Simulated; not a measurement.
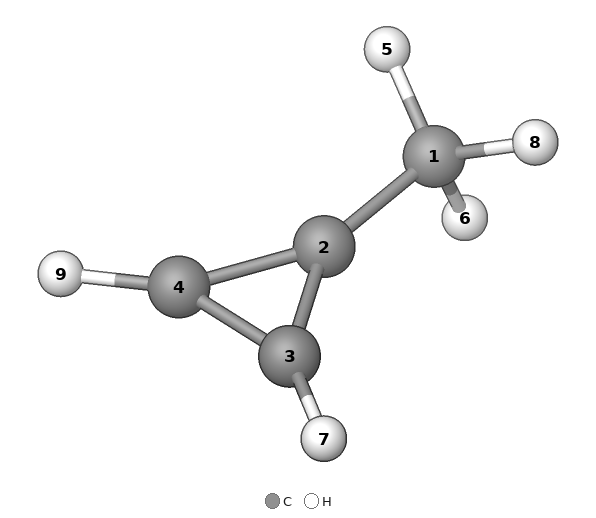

State: charge +1, singlet. The computed structure is the end point of a PBE0-D4/def2-TZVP optimisation. No frequency run is at hand to confirm it as a minimum.

Give these bond angles: C2–C1–H6, C2–C1–H5, C1–C2–C3, C3–C2–C4, C2–C3–C4, C2–C3–H7, C4–C3–H7.

```json
{"angle": "C2–C1–H6", "degrees": "106.9"}
{"angle": "C2–C1–H5", "degrees": "111.3"}
{"angle": "C1–C2–C3", "degrees": "150.5"}
{"angle": "C3–C2–C4", "degrees": "59.1"}
{"angle": "C2–C3–C4", "degrees": "60.5"}
{"angle": "C2–C3–H7", "degrees": "150.3"}
{"angle": "C4–C3–H7", "degrees": "149.2"}
```

Timing: the PBE0-D4/def2-TZVP run behind this (9 atoms in its input) took 43 s on 2 threads of Arm Neoverse V1. The host was shared, so the time is rough. The program was a development build.
